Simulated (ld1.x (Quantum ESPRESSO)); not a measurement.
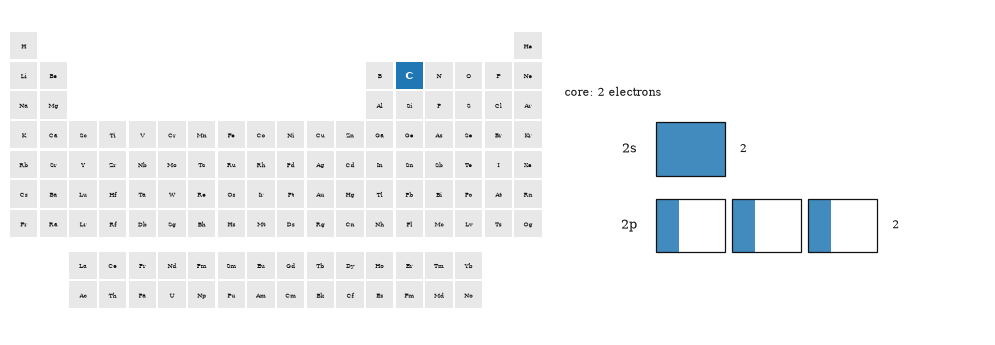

Figure 1. Left, the place of carbon in the periodic table; right, the valence shells of the reference configuration: a box for each of the 2l + 1 orbitals, shaded by the share of the shell that is filled, with the electron count at the right. The shells are those of the unaltered input.

**Run report: C, pseudopotential generation**

System: carbon (C, Z = 6), core [He], reference valence 2s2 2p2, valence charge 4. (This line and the method describe the unaltered input from which the odd one was made.)
Method: ultrasoft potential, LDA (PZ), scalar-relativistic, made with ld1.x (Quantum ESPRESSO) 7.5.

### The input
```
 &input
   title='C', zed=6., rel=1, dft='PZ', iswitch=3,
   config='[He] 2s2 2p2 3d-2',
   nld=3, rlderiv=3.05, eminld=-3.0, emaxld=5.0, deld=0.02
 /
 &inputp
   pseudotype=3, tm=.true., lloc=-2, rcloc=1.90,
   nlcc=.false.,
   which_augfun='PSQ', rmatch_augfun_nc=.true.,
   file_pseudopw='C.UPF', file_wfcaegen='ae.wfc', file_wfcncgen='nc.wfc', file_beta='beta', file_chi='chi', file_wfcusgen='us.wfc'
 /
6
2S  1  1   2.00   0.00  1.15  1.45  0.0
2S  1  0   0.00  -0.65  1.15  1.45  0.0
2P  2  1   2.00   0.00  2.35  2.50  0.0
2P  2  1   0.00   4.10  2.35  2.50  0.0
3D  3  2  -2.00  -0.05  2.65  2.80  0.0
3D  3  2  -2.00   1.00  2.65  2.80  0.0
 &test
   configts(1)='2s2 2p2'
 /
```

Command:
```bash
ld1.x < C.in > C.out
```

### The program's output
```
     Program LD1 v.7.5

 %%%%%%%%%%%%%%%%%%%%%%%%%%%%%%%%%%%%%%%%%%%%%%%%%%%%%%%%%%%%%%%%%%%%%%%%%%%%%%
     Error in routine read_psconfig (1):
     ps-label wrong?
 %%%%%%%%%%%%%%%%%%%%%%%%%%%%%%%%%%%%%%%%%%%%%%%%%%%%%%%%%%%%%%%%%%%%%%%%%%%%%%

     stopping ...
```

### Outcome

| quantity | value |
| --- | --- |
| outcome | refused by the program |
| hardware | 1 CPU thread, shared host |

### What went wrong

The input is odd on purpose: angular momentum of 2S typed wrongly. The generator stopped with the message “read_psconfig: ps-label wrong?”.

Timing: the calculation behind this lasted 0.61 s of wall time on one thread (processor not recorded).
